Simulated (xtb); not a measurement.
**Energy and gradient calculation, with input and output: C₂H₃F₂N (charge +1)**

- system: C₂H₃F₂N, charge +1, multiplicity 2
- method: GFN0-xTB (xtb 6.7.1)

The geometry is that of the parent species in another charge or spin state. The geometry comes from this level: PBE0-D4/def2-TZVP.

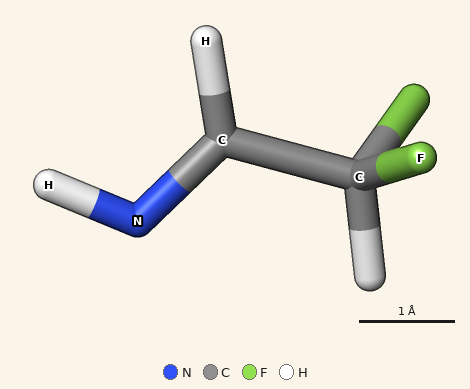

*The structure (stick view, seen at a tilt).*

Bond lengths as drawn: C–C 1.50 Å, C–F 1.36 Å, C–H 1.09 to 1.10 Å, C–N 1.26 Å and H–N 1.02 Å.

Results in brief

```tsv
quantity	value
outcome	converged
electrons treated	29
total energy	−14.697314 hartree
dispersion energy	−0.001279 hartree
basis functions	26
largest force	1.725 eV/Å
hardware	1 thread of Intel Xeon @ 2.90GHz (Ice Lake), 16 GiB of memory available, shared host
peak memory	0.072 GiB
```

Input (coord)
```
$coord angs
    -1.2295000     0.8975000     0.2543000  N
    -0.1226000     0.5231000    -0.2129000  C
     0.4207000    -0.8186000     0.1843000  C
     0.6109000    -1.5718000    -0.9279000  F
     1.6334000    -0.6548000     0.7701000  F
    -1.4859000     1.8221000    -0.0905000  H
     0.5106000     1.0921000    -0.9038000  H
    -0.2452000    -1.3468000     0.8705000  H
$end
```

Run as:
```bash
xtb coord --gfn 0 --json -c 1 --uhf 1 --grad | tee run.log
```

The program's output
```
* xtb version 6.7.1
   ID    Z sym.   atoms
    1    7 N      1
    2    6 C      2, 3
    3    9 F      4, 5
    4    1 H      6-8

           -------------------------------------------------
          |                Calculation Setup                |
           -------------------------------------------------

          program call               : xtb coord --gfn 0 --json -c 1 --uhf 1 --grad
          coordinate file            : coord
          omp threads                :                     1

           -------------------------------------------------
          |                 G F N 0 - x T B                 |
           -------------------------------------------------

      * Hamiltonian:
        H0-scaling (s, p, d)           2.000000    2.486800    2.270000
        zeta-weighting                 1.000000
      * Dispersion:
        s8                             2.850000
        a1                             0.800000
        a2                             4.600000
        s9                             0.000000
      * Repulsion:
        kExp                           1.500000
        rExp                           1.000000
      * Coulomb:
        alpha                          0.000000
        third order                    atomic
        anisotropic                    false
      * Polar bond correction:
        rad-shift                      0.053700
        strength                      -0.012900
        en-exp                         3.484700
        en-scale                       0.509700

          ...................................................
          :                      SETUP                      :
          :.................................................:
          :  # basis functions                  26          :
          :  # atomic orbitals                  26          :
          :  # shells                           16          :
          :  # electrons                        29          :
          :  electronic temp.          300.0000000     K    :
          :  accuracy                    1.0000000          :
          :  -> integral cutoff          0.2500000E+02      :
          :  -> integral neglect         0.1000000E-07      :
          ...................................................
  Checking positiv definite overlap ...  done.

         #    Occupation            Energy/Eh            Energy/eV
      -------------------------------------------------------------
         1        2.0000           -0.8270543             -22.5053
       ...           ...                  ...                  ...
         9        2.0000           -0.4904523             -13.3459
        10        2.0000           -0.4728888             -12.8680
        11        2.0000           -0.4567349             -12.4284
        12        2.0000           -0.4413726             -12.0104
        13        1.9996           -0.4369692             -11.8905
        14        1.9995           -0.4366517             -11.8819
        15        1.0009           -0.4227838             -11.5045 (HOMO)
        16                         -0.2891805              -7.8690 (LUMO)
        17                         -0.1458421              -3.9686
        18                         -0.1234815              -3.3601
        19                         -0.0944434              -2.5699
        20                          0.0381106               1.0370
       ...                                ...                  ...
        26                          0.5110566              13.9066
      -------------------------------------------------------------
                  HL-Gap            0.1336033 Eh            3.6355 eV
             Fermi-level            0.0000000 Eh            0.0000 eV

 EHT (total)                   0 d,  0 h,  0 min,  0.002 sec
 EHT setup                      ...        0 min,  0.000 sec (  2.319%)
 Coordination number            ...        0 min,  0.000 sec (  1.901%)
 EEQ model density              ...        0 min,  0.000 sec (  1.593%)
 D4 Dispersion                  ...        0 min,  0.000 sec (  5.953%)
 Integral evaluation            ...        0 min,  0.000 sec ( 20.399%)
 Cholesky factorization         ...        0 min,  0.000 sec (  1.155%)
 Zeroth order Hamiltonian       ...        0 min,  0.000 sec ( 10.470%)
 Gradient calculation           ...        0 min,  0.001 sec ( 48.654%)

         :::::::::::::::::::::::::::::::::::::::::::::::::::::
         ::                     SUMMARY                     ::
         :::::::::::::::::::::::::::::::::::::::::::::::::::::
         :: total energy             -14.697313938352 Eh    ::
         :: gradient norm              0.058872024517 Eh/a0 ::
         :: HOMO-LUMO gap              3.635531405068 eV    ::
         ::.................................................::
         :: H0 energy                -16.161957543381 Eh    ::
         :: repulsion energy           0.140323744554 Eh    ::
         :: electrostat energy         1.361453064609 Eh    ::
         :: -> Gsolv                   0.000000000000 Eh    ::
         ::    -> Gsasa                0.000000000000 Eh    ::
         ::    -> Gshift               0.000000000000 Eh    ::
         :: dispersion energy         -0.001278945687 Eh    ::
         :: short-range corr.         -0.035854258448 Eh    ::
         :: add. restraining           0.000000000000 Eh    ::
         :: total charge               1.000000000000 e     ::
         :::::::::::::::::::::::::::::::::::::::::::::::::::::

           -------------------------------------------------
          |                Property Printout                |
           -------------------------------------------------

    * Orbital Energies and Occupations

         #    Occupation            Energy/Eh            Energy/eV
      -------------------------------------------------------------
         1        2.0000           -0.8270543             -22.5053
       ...           ...                  ...                  ...
         3        2.0000           -0.7218858             -19.6435
         4        2.0000           -0.6126673             -16.6715
         5        2.0000           -0.5879012             -15.9976
         6        2.0000           -0.5547347             -15.0951
         7        2.0000           -0.5252922             -14.2939
         8        2.0000           -0.4938031             -13.4371
         9        2.0000           -0.4904523             -13.3459
        10        2.0000           -0.4728888             -12.8680
        11        2.0000           -0.4567349             -12.4284
        12        2.0000           -0.4413726             -12.0104
        13        1.9996           -0.4369692             -11.8905
        14        1.9995           -0.4366517             -11.8819
        15        1.0009           -0.4227838             -11.5045 (HOMO)
        16                         -0.2891805              -7.8690 (LUMO)
        17                         -0.1458421              -3.9686
        18                         -0.1234815              -3.3601
        19                         -0.0944434              -2.5699
        20                          0.0381106               1.0370
        21                          0.0476559               1.2968
        22                          0.0922373               2.5099
        23                          0.1639849               4.4623
        24                          0.2671673               7.2700
        25                          0.3232145               8.7951
        26                          0.5110566              13.9066
      -------------------------------------------------------------
                  HL-Gap            0.1336033 Eh            3.6355 eV
             Fermi-level            0.0000000 Eh            0.0000 eV

     #   Z          covCN         q      C6AA      α(0)
     1   7 N        1.778    -0.551    35.788     8.891
     2   6 C        2.816     0.202    25.037     8.172
     3   6 C        3.476     0.632    15.061     5.841
     4   9 F        0.787    -0.145    10.729     3.773
     5   9 F        0.787    -0.145    10.729     3.773
     6   1 H        0.860     0.551     0.281     0.831
     7   1 H        0.924     0.258     0.849     1.441
     8   1 H        0.924     0.198     1.107     1.646

 Mol. C6AA /au·bohr⁶  :        563.935962
 Mol. C8AA /au·bohr⁸  :      12306.092969
 Mol. α(0) /au        :         34.367956

Wiberg/Mayer (AO) data.
largest (>0.10) Wiberg bond orders for each atom

 ---------------------------------------------------------------------------
     #   Z sym  total        # sym  WBO       # sym  WBO       # sym  WBO
 ---------------------------------------------------------------------------
     1   7 N    3.023 --     2 C    1.939     6 H    0.947
     2   6 C    3.860 --     1 N    1.939     7 H    0.935     3 C    0.876
     3   6 C    3.768 --     4 F    0.970     5 F    0.970     8 H    0.931
                             2 C    0.876
     4   9 F    1.449 --     3 C    0.970     5 F    0.300
     5   9 F    1.449 --     3 C    0.970     4 F    0.300
     6   1 H    0.988 --     1 N    0.947
     7   1 H    0.987 --     2 C    0.935
     8   1 H    1.030 --     3 C    0.931
 ---------------------------------------------------------------------------

Topologies differ in total number of bonds
Writing topology from bond orders to xtbtopo.mol

 dipole moment from electron density (au)
     X       Y       Z
   1.4093  -0.8614  -0.3938  total (Debye):    4.316

           -------------------------------------------------
          | TOTAL ENERGY              -14.697313938352 Eh   |
          | GRADIENT NORM               0.058872024517 Eh/α |
          | HOMO-LUMO GAP               3.635531405068 eV   |
           -------------------------------------------------

------------------------------------------------------------------------
------------------------------------------------------------------------
 total:
 *  cpu-time:     0 d,  0 h,  0 min,  0.010 sec
 * ratio c/w:     1.000 speedup
 SCF:
 *  cpu-time:     0 d,  0 h,  0 min,  0.002 sec
 * ratio c/w:     0.999 speedup
```

Standard error
```
normal termination of xtb
```
